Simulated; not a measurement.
Consider Al2Se3 (alpha (ferroelectric) quintuple layer).

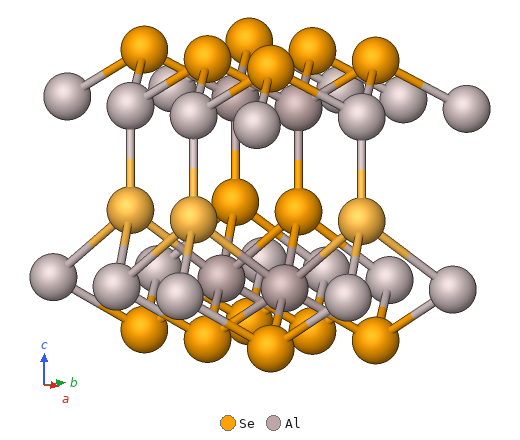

The structure (selenium orange, aluminium light grey). 2×1×1 cells are drawn. Some periodic images of atoms are drawn too.

The cell holds 5 atoms: 3 Se and 2 Al. Its edges and angles: a = 3.790 Å, b = 3.790 Å, c = 35.700 Å, α = 90.0°, β = 90.0°, γ = 120.0°. Vacuum lies along c.

```xyz
5
Lattice="3.7897 0.0000 0.0000 -1.8949 3.2820 0.0000 0.0000 0.0000 35.7000" Properties=species:S:1:pos:R:3
Se    0.0000    0.0000   20.9804
Al    0.0000    2.1880   19.8490
Se    0.0000    2.1880   17.5213
Al    1.8949    1.0940   15.9397
Se    0.0000    0.0000   14.7196
```

The structure was relaxed with PBE. The runs that relaxed it are not among those shown.

Gaps computed with an electronic-structure code without a self-energy: PBE 1.69 eV.

Question: What gap should G0W0 on PBE give (6×6×1 mesh, 528 empty bands, screening to 65 eV, PAW set soft_1 files)?

About 2.92 eV: on its mesh the run moves the gap from 1.70 eV by +1.23 eV, and the mesh misses the edges by 0.01 eV. Bands and cutoff are finite, so the gap is not at the basis limit. The miss can reach some tenths of an eV and take either sign; the mesh is an error of its own. The mesh in the plane is coarse for a sheet; gap and any exciton binding can still move on denser ones. The many-body steps are scalar-relativistic: spin-orbit coupling is not in them.

What the underlying runs cost (PBE, Al2Se3, 5 atoms, k-mesh 6×6×1, cutoff 420 eV), all on 4 threads of Arm Neoverse V1, shared host:

| run | empty bands | screening cutoff | frequencies | wall time |
| --- | --- | --- | --- | --- |
| SCF and bands | – | – | – | 8.6 s |
| G0W0 | 528 | 65 eV | contour deformation | 9.8 min |

[Paths, hosts, dates, memory and timing lines, banners, echoed tables and standing remarks are left out of the program output.]

[Logs are printed without paths, hosts, clocks, repeated set-up lines and the standing remarks that a program may print on its own settings, such as how far it seeks lower states.]

[Runs of the session that timed out or met a known fault of the program may be left out.]

[Cells called generated may have been cut or substituted from an entry of the Crystallography Open Database or the Materials Project.]

[Hosts, paths, dates, database ids (printed as entryN), source tags and the programs' standing remarks are cut or masked in the printed files.]
